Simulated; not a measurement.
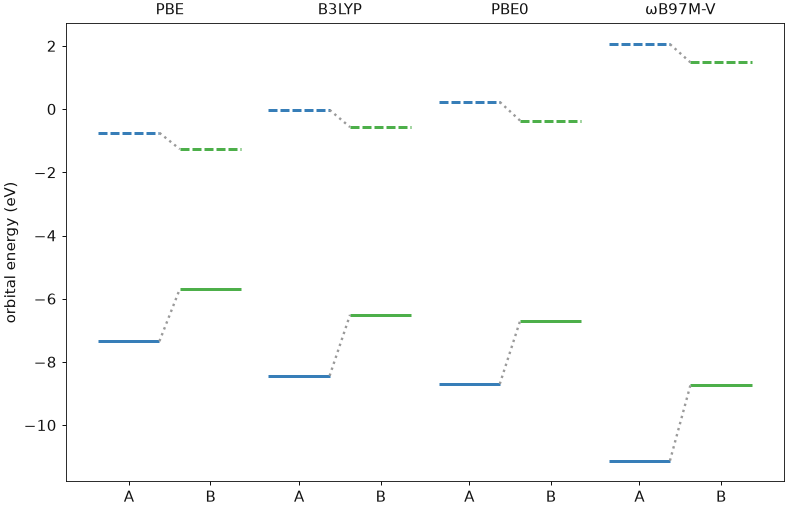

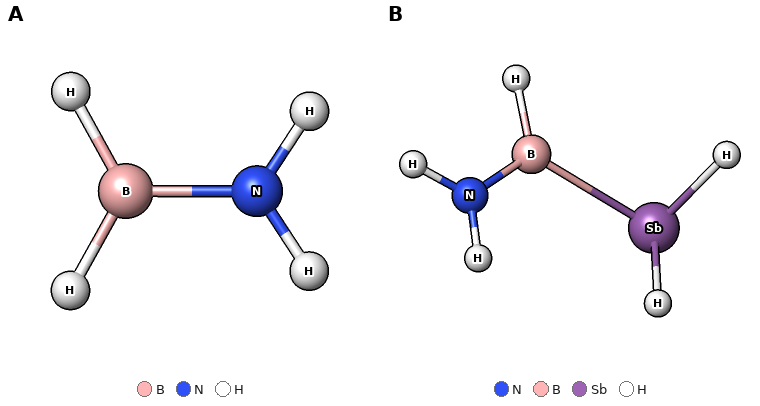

One change: A, BNH₄ (SMILES BN), becomes B, BSbNH₅ (SMILES N[BH][SbH2]). H on B is replaced by SbH₂. HOMO (solid) and LUMO (dashed) computed in def2-TZVPP at PBE0-D4/def2-TZVP geometries, both minima by their frequencies, gas phase. Empty levels above zero depend strongly on the basis.

Question: What does the change do to HOMO and LUMO?

Answer: PBE: the HOMO rises by 1.65 eV, the LUMO falls by 0.51 eV, and the separation goes from 6.59 to 4.42 eV. B3LYP: the HOMO rises by 1.93 eV, the LUMO falls by 0.54 eV, and the separation goes from 8.41 to 5.94 eV. PBE0: the HOMO rises by 2.01 eV, the LUMO falls by 0.59 eV, and the separation goes from 8.92 to 6.32 eV. ωB97M-V: the HOMO rises by 2.38 eV, the LUMO falls by 0.57 eV, and the separation goes from 13.18 to 10.22 eV.

Question: Do the functionals agree on the effect?

Answer: They agree on the direction for both levels; the HOMO shift lies between 1.65 and 2.38 eV and the LUMO shift between −0.59 and −0.51 eV, while the separations themselves differ by up to 6.6 eV between functionals.

Caveats: core potentials past krypton; spin-orbit coupling is left out, and with Sb it can shift these values.
